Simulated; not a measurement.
The Po²⁸⁺ ion in the configuration [Ar] 3d10 4s2 4p5.5 4d10 4f10 5s0.5 (open shells shared over both j by 2j + 1). Method: Dirac Kohn-Sham, LDA (Slater exchange, Perdew-Wang correlation), spin-unpolarised, spherical densities, finite nucleus; computed with the in-house radial solver.

Wanted: the large and small radial components of the 5s1/2 spinor.

The spinor has κ = −1: the large component has l = 0 and 4 radial nodes (r = 0.0180, 0.0728, 0.187 and 0.419 bohr), the small one has l = 1. The small component carries 0.12 % of the norm; ⟨r⟩ = 0.689 bohr and the eigenvalue is −861.8 eV.

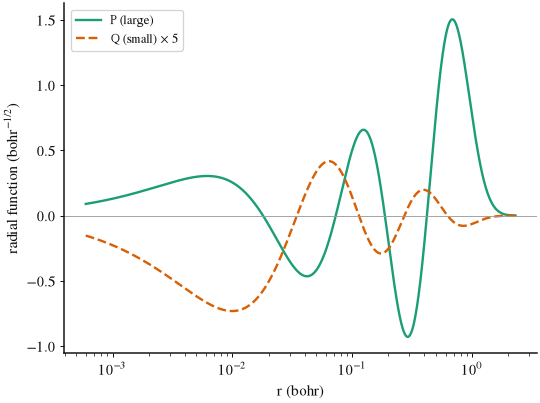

The run behind this took 0.13 s of wall time on one thread (processor not recorded).
